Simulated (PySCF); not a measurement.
NMR shielding calculation of C4H5F3O

System: C4H5F3O.
Method: GIAO wB97X/pcSseg-1 NMR shielding, non-relativistic, gas phase (PySCF 2.14.0).

Some settings of this run were made unusual or wrong on purpose. The geometry comes from this level: GFN2-xTB. Figures and captions count atoms from 1; the log counts them from 0 in places.

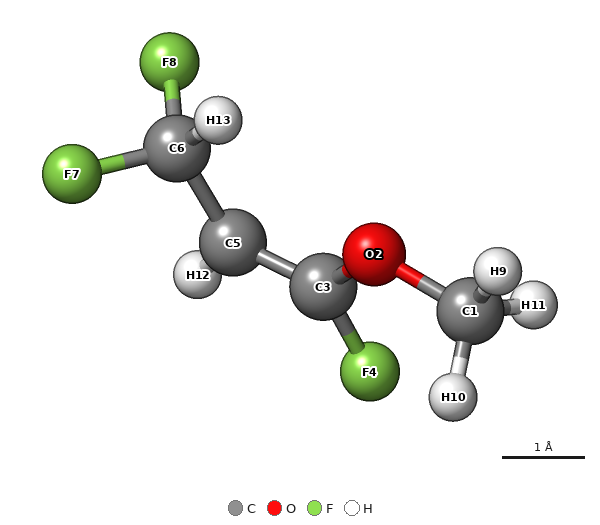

Fig. 1: The structure (ball-and-stick view, seen at a tilt; atoms are numbered from 1 in the order of the input).

## What the run reported

```tsv
quantity	value
outcome	converged
total energy	−529.895610 hartree
HOMO	−9.56 eV
LUMO	2.57 eV
dipole moment	4.40 D
isotropic shielding, C	17.7 to 135.1 ppm
isotropic shielding, O	247.0 ppm
isotropic shielding, F	277.4 to 305.0 ppm
isotropic shielding, H	25.1 to 27.8 ppm
hardware	1 CPU thread, shared host
wall time	15 s
peak memory	0.84 GiB
```

Some settings of this run were drawn to be unusual or wrong; see grid = 0. It converged; results that depend on the unusual settings are not reference values.

## The input
```
{"job": {"kind": "nmr", "xc": "wB97X", "basis": "pcSseg-1", "pop": true, "grid": 0, "scf": {"max_cycle": 80}}, "charge": 0, "multiplicity": 1}
C     -2.256119     0.353246     0.346949
O     -0.843891     0.456380     0.217694
C     -0.171204    -0.623834    -0.159071
F     -0.924939    -1.713055    -0.380666
C      1.146718    -0.694936    -0.323951
C      2.044583     0.469755    -0.094536
F      2.748911     0.773387    -1.217535
F      2.980562     0.186778     0.850571
H     -2.589390     1.339069     0.661082
H     -2.718971     0.088999    -0.606637
H     -2.527697    -0.389900     1.100142
H      1.602076    -1.618985    -0.633969
H      1.504973     1.373582     0.222199
```

The first line tells a small driver script what to run in PySCF; the rest is the geometry in Å.

Launch command:
```bash
OMP_NUM_THREADS=1 python <driver script> task.json out
```

## Log
```
final grid: 11792 points
cycle   1  E = -529.7043868714  dE =  1.476e+00  |g| = 1.020e+00  |ddm| = 3.077e+00
cycle   2  E = -529.7282989056  dE = -2.391e-02  |g| = 1.064e+00  |ddm| = 1.054e+00
cycle   3  E = -529.8943558659  dE = -1.661e-01  |g| = 7.635e-02  |ddm| = 5.230e-01
cycle   4  E = -529.8953531403  dE = -9.973e-04  |g| = 3.062e-02  |ddm| = 6.343e-02
cycle   5  E = -529.8955808571  dE = -2.277e-04  |g| = 1.053e-02  |ddm| = 3.160e-02
cycle   6  E = -529.8956075988  dE = -2.674e-05  |g| = 2.211e-03  |ddm| = 1.127e-02
cycle   7  E = -529.8956098419  dE = -2.243e-06  |g| = 1.003e-03  |ddm| = 3.665e-03
cycle   8  E = -529.8956102261  dE = -3.842e-07  |g| = 3.024e-04  |ddm| = 2.073e-03
cycle   9  E = -529.8956102576  dE = -3.152e-08  |g| = 1.262e-04  |ddm| = 5.135e-04
cycle  10  E = -529.8956102621  dE = -4.581e-09  |g| = 3.410e-05  |ddm| = 2.011e-04
cycle  11  E = -529.8956102625  dE = -3.782e-10  |g| = 1.596e-05  |ddm| = 5.422e-05
converged SCF energy = -529.8956102625

GIAO shielding tensors (ppm)
atom      isotropic    diamagn.    paramagn.     s11        s22        s33       span
  0 C      135.067     242.812    -107.744    107.221    114.001    183.980     76.758
  1 O      247.019     400.389    -153.369    173.288    262.616    305.153    131.865
  2 C       17.738     254.490    -236.751    -75.873     62.609     66.479    142.352
  3 F      277.361     476.537    -199.176    219.301    295.514    317.266     97.965
  4 C      108.223     257.783    -149.560     47.440    127.345    149.883    102.442
  5 C       73.292     243.954    -170.662     51.063     72.398     96.415     45.352
  6 F      304.856     469.881    -165.025    190.179    339.916    384.472    194.293
  7 F      305.030     469.872    -164.842    190.466    340.037    384.587    194.121
  8 H       27.800      28.050      -0.250     23.906     25.928     33.565      9.658
  9 H       27.784      28.365      -0.581     23.966     25.598     33.788      9.821
 10 H       27.789      28.384      -0.594     23.972     25.604     33.793      9.821
 11 H       27.133      30.139      -3.006     24.297     27.742     29.361      5.064
 12 H       25.136      29.777      -4.641     22.658     24.842     27.907      5.250
```

Hardware: one thread of Arm Neoverse V1. The machine was shared with other jobs.
